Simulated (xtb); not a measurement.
Run report: CH₅FN₂Si, geometry relaxation (part 2 of 2)

CH₅FN₂Si; GFN2-xTB (xtb 6.7.1 later snapshot). The geometry comes from this level: GFN2-xTB.

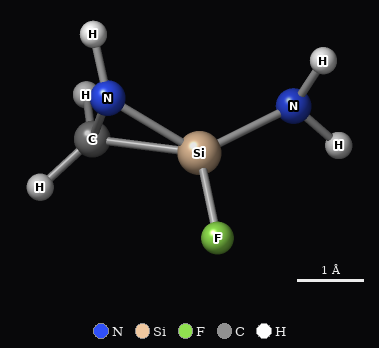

**Figure 1.** The structure as given in the input (ball-and-stick view, seen at a tilt).

Log, continued:
```
 ---------------------------------
F3-Si2-N1-H6=271.94           F3-Si2-N1-H7= 48.12           C4-Si2-N1-H6=115.88           C4-Si2-N1-H7=252.06
N5-Si2-N1-H6= 54.74           N5-Si2-N1-H7=190.92           N5-C4-Si2-N1=248.25           N5-C4-Si2-F3= 93.85
H8-C4-Si2-N1=353.65           H8-C4-Si2-F3=199.25           H8-C4-Si2-N5=105.39           H9-C4-Si2-N1=150.48
H9-C4-Si2-F3=356.08           H9-C4-Si2-N5=262.22           C4-N5-Si2-N1=105.01           C4-N5-Si2-F3=248.20
H10-N5-Si2-N1=353.50          H10-N5-Si2-F3=136.69          H10-N5-Si2-C4=248.49          Si2-N5-C4-H8=249.29
Si2-N5-C4-H9=117.72           H10-N5-C4-Si2=129.66          H10-N5-C4-H8= 18.95           H10-N5-C4-H9=247.38
           -------------------------------------------------
          |                Final Singlepoint                |
           -------------------------------------------------

          ...................................................
          :                      SETUP                      :
          :.................................................:
          :  # basis functions                  31          :
          :  # atomic orbitals                  30          :
          :  # shells                           16          :
          :  # electrons                        30          :
          :  max. iterations                   250          :
          :  Hamiltonian                  GFN2-xTB          :
          :  restarted?                      false          :
          :  GBSA solvation                  false          :
          :  PC potential                    false          :
          :  electronic temp.          300.0000000     K    :
          :  accuracy                    1.0000000          :
          :  -> integral cutoff          0.2500000E+02      :
          :  -> integral neglect         0.1000000E-07      :
          :  -> SCF convergence          0.1000000E-05 Eh   :
          :  -> wf. convergence          0.1000000E-03 e    :
          :  Broyden damping             0.4000000          :
          :  net charge                          0          :
          :  unpaired electrons                  0          :
          ...................................................

 iter      E             dE          RMSdq      gap      omega  full diag
   1    -17.1762422 -0.171762E+02  0.979E-06    4.91       0.0  T
   2    -17.1762422 -0.426326E-13  0.592E-06    4.91    5345.1  T
   3    -17.1762422  0.817124E-13  0.519E-06    4.91    6098.2  T

   *** convergence criteria satisfied after 3 iterations ***

         #    Occupation            Energy/Eh            Energy/eV
      -------------------------------------------------------------
         1        2.0000           -0.8464016             -23.0318
       ...           ...                  ...                  ...
         9        2.0000           -0.5040305             -13.7154
        10        2.0000           -0.4977398             -13.5442
        11        2.0000           -0.4758950             -12.9498
        12        2.0000           -0.4466856             -12.1549
        13        2.0000           -0.4137073             -11.2575
        14        2.0000           -0.3907912             -10.6340
        15        2.0000           -0.3538474              -9.6287 (HOMO)
        16                         -0.1735626              -4.7229 (LUMO)
        17                         -0.1417182              -3.8563
        18                         -0.0957498              -2.6055
        19                         -0.0491143              -1.3365
        20                         -0.0023648              -0.0643
       ...                                ...                  ...
        30                          0.9729443              26.4752
      -------------------------------------------------------------
                  HL-Gap            0.1802848 Eh            4.9058 eV
             Fermi-level           -0.2637050 Eh           -7.1758 eV

 SCC (total)                   0 d,  0 h,  0 min,  0.003 sec
 SCC setup                      ...        0 min,  0.000 sec (  1.516%)
 Dispersion                     ...        0 min,  0.000 sec (  0.827%)
 classical contributions        ...        0 min,  0.000 sec (  0.248%)
 integral evaluation            ...        0 min,  0.001 sec ( 21.064%)
 iterations                     ...        0 min,  0.001 sec ( 33.639%)
 molecular gradient             ...        0 min,  0.001 sec ( 40.495%)
 printout                       ...        0 min,  0.000 sec (  1.771%)

         :::::::::::::::::::::::::::::::::::::::::::::::::::::
         ::                     SUMMARY                     ::
         :::::::::::::::::::::::::::::::::::::::::::::::::::::
         :: total energy             -17.012293810360 Eh    ::
         :: gradient norm              0.000362555867 Eh/a0 ::
         :: HOMO-LUMO gap              4.905799374816 eV    ::
         ::.................................................::
         :: SCC energy               -17.176237113187 Eh    ::
         :: -> isotropic ES            0.048786705698 Eh    ::
         :: -> anisotropic ES          0.003832535364 Eh    ::
         :: -> anisotropic XC          0.006742339068 Eh    ::
         :: -> dispersion             -0.005360749973 Eh    ::
         :: repulsion energy           0.163943302827 Eh    ::
         :: add. restraining           0.000000000000 Eh    ::
         :: total charge              -0.000000000000 e     ::
         :::::::::::::::::::::::::::::::::::::::::::::::::::::

           -------------------------------------------------
          |                Property Printout                |
           -------------------------------------------------

    * Orbital Energies and Occupations

         #    Occupation            Energy/Eh            Energy/eV
      -------------------------------------------------------------
         1        2.0000           -0.8464016             -23.0318
       ...           ...                  ...                  ...
         3        2.0000           -0.6055515             -16.4779
         4        2.0000           -0.5669165             -15.4266
         5        2.0000           -0.5547175             -15.0946
         6        2.0000           -0.5303537             -14.4317
         7        2.0000           -0.5149778             -14.0133
         8        2.0000           -0.5088132             -13.8455
         9        2.0000           -0.5040305             -13.7154
        10        2.0000           -0.4977398             -13.5442
        11        2.0000           -0.4758950             -12.9498
        12        2.0000           -0.4466856             -12.1549
        13        2.0000           -0.4137073             -11.2575
        14        2.0000           -0.3907912             -10.6340
        15        2.0000           -0.3538474              -9.6287 (HOMO)
        16                         -0.1735626              -4.7229 (LUMO)
        17                         -0.1417182              -3.8563
        18                         -0.0957498              -2.6055
        19                         -0.0491143              -1.3365
        20                         -0.0023648              -0.0643
        21                          0.0300137               0.8167
        22                          0.1110305               3.0213
        23                          0.1737492               4.7280
        24                          0.1973384               5.3699
        25                          0.2207148               6.0060
        26                          0.2750948               7.4857
       ...                                ...                  ...
        30                          0.9729443              26.4752
      -------------------------------------------------------------
                  HL-Gap            0.1802848 Eh            4.9058 eV
             Fermi-level           -0.2637050 Eh           -7.1758 eV

     #   Z          covCN         q      C6AA      α(0)
     1   7          2.541    -0.388    30.061     8.143
     2  14          3.228     0.574   131.429    23.878
     3   9          0.705    -0.262    11.904     4.074
     4   6          3.634    -0.090    22.641     6.848
     5   7          2.584    -0.344    28.878     7.981
     6   1          0.861     0.165     1.303     1.788
     7   1          0.861     0.167     1.293     1.781
     8   1          0.925     0.014     2.832     2.632
     9   1          0.925     0.031     2.575     2.509
    10   1          0.860     0.134     1.515     1.928

 Mol. C6AA /au·bohr⁶  :       1351.869354
 Mol. C8AA /au·bohr⁸  :      43247.505876
 Mol. α(0) /au        :         61.561660

Wiberg/Mayer (AO) data.
largest (>0.10) Wiberg bond orders for each atom

 ---------------------------------------------------------------------------
     #   Z sym  total        # sym  WBO       # sym  WBO       # sym  WBO
 ---------------------------------------------------------------------------
     1   7      3.186 --     2      1.106     7      0.960     6      0.959
     2  14      4.128 --     1      1.106     5      1.101     3      1.043
                             4      0.854
     3   9      1.192 --     2      1.043
     4   6      3.923 --     8      0.994     5      0.989     9      0.986
                             2      0.854
     5   7      3.166 --     2      1.101     4      0.989    10      0.964
     6   1      0.973 --     1      0.959
     7   1      0.972 --     1      0.960
     8   1      1.000 --     4      0.994
     9   1      0.999 --     4      0.986
    10   1      0.982 --     5      0.964
 ---------------------------------------------------------------------------

Topologies differ in total number of bonds
Writing topology from bond orders to xtbtopo.mol

molecular dipole:
                 x           y           z       tot (Debye)
 q only:       -0.880      -0.105       0.289
   full:       -1.075      -0.160       0.467       3.007
molecular quadrupole (traceless):
                xx          xy          yy          xz          yz          zz
 q only:       -0.011      -3.228      -2.538      -0.248       0.867       2.549
  q+dip:       -1.056      -5.570      -1.534      -1.027       0.843       2.590
   full:       -1.846      -5.920      -1.604      -0.765       1.077       3.450

           -------------------------------------------------
          |                Geometry Summary                 |
           -------------------------------------------------

      molecular mass/u    :       92.1477479
   center of mass at/Å    :        0.1914616       0.4791514      -0.0533881
  moments of inertia/u·Å² :        0.8981260E+02   0.1310217E+03   0.1809192E+03
rotational constants/cm⁻¹ :        0.1876978E+00   0.1286629E+00   0.9317767E-01

 * 9 selected distances

     #   Z          #   Z                                           value/Å
     1   7          2  14                                         1.7125799
     2  14          3   9                                         1.6126603
     2  14          4   6                                         1.8521374 (max)
     2  14          5   7                                         1.7091532
     1   7          6   1                                         1.0073135
     1   7          7   1                                         1.0075870
     4   6          8   1                                         1.0820940
     4   6          9   1                                         1.0827515
     5   7         10   1                                         1.0058955 (min)

 * 5 distinct bonds (by element types)

   Z      Z             #   av. dist./Å        max./Å        min./Å
   1 H    6 C           2     1.0824227     1.0827515     1.0820940
   1 H    7 N           3     1.0069320     1.0075870     1.0058955
   6 C   14 Si          1     1.8521374     1.8521374     1.8521374
   7 N   14 Si          2     1.7108665     1.7125799     1.7091532
   9 F   14 Si          1     1.6126603     1.6126603     1.6126603

optimized geometry written to: xtbopt.xyz

           -------------------------------------------------
          | TOTAL ENERGY              -17.012293810360 Eh   |
          | GRADIENT NORM               0.000362555867 Eh/α |
          | HOMO-LUMO GAP               4.905799374816 eV   |
           -------------------------------------------------

------------------------------------------------------------------------
------------------------------------------------------------------------
 total:
 *  cpu-time:     0 d,  0 h,  0 min,  0.020 sec
 * ratio c/w:     1.000 speedup
 SCF:
 *  cpu-time:     0 d,  0 h,  0 min,  0.005 sec
 * ratio c/w:     1.000 speedup
 ANC optimizer:
 *  cpu-time:     0 d,  0 h,  0 min,  0.008 sec
 * ratio c/w:     1.000 speedup
```

File xtbopt.xyz:
```
10
 energy: -17.012293810360 gnorm: 0.000362555867 xtb: 6.7.1
N           -1.52564000000000        0.73769000000000        0.59878000000000
Si           0.05332000000000        0.58921000000000       -0.04757000000000
F            0.71981000000000        2.01368000000000       -0.40443000000000
C            0.64423000000000       -0.94959000000000       -0.89216000000000
N            1.23030000000000       -0.55156000000000        0.43675000000000
H           -1.62419000000000        0.85520000000000        1.59435000000000
H           -2.17919000000000        1.33505000000000        0.11788000000000
H            0.01882000000000       -1.83261000000000       -0.90023000000000
H            1.38871000000000       -0.96352000000000       -1.67823000000000
H            1.27382000000000       -1.23355000000000        1.17487000000000
```

Standard error:
```
normal termination of xtb
```

The run was set up as follows.

Input file (struc.xyz):
```
10

N     -1.52564000     0.73769000     0.59878000
Si     0.05332000     0.58921000    -0.04757000
F      0.71981000     2.01368000    -0.40443000
C      0.64423000    -0.94959000    -0.89216000
N      1.23030000    -0.55156000     0.43675000
H     -1.62419000     0.85520000     1.59435000
H     -2.17919000     1.33505000     0.11788000
H      0.01882000    -1.83261000    -0.90023000
H      1.38871000    -0.96352000    -1.67823000
H      1.27382000    -1.23355000     1.17487000
```

Launch command:
```bash
xtb struc.xyz -o --gfn 2 -u 0 -P 1 | tee struc.out
```

Summary:

| quantity | value |
| --- | --- |
| outcome | converged |
| electrons treated | 30 |
| total energy | −17.012294 hartree |
| dispersion energy | −0.005361 hartree |
| basis functions | 31 |
| HOMO | −9.63 eV |
| LUMO | −4.72 eV |
| dipole moment | 3.01 D |
| hardware | 1 thread of Arm Neoverse V1, 24 GiB of memory available, shared host |
| peak memory | 0.075 GiB |
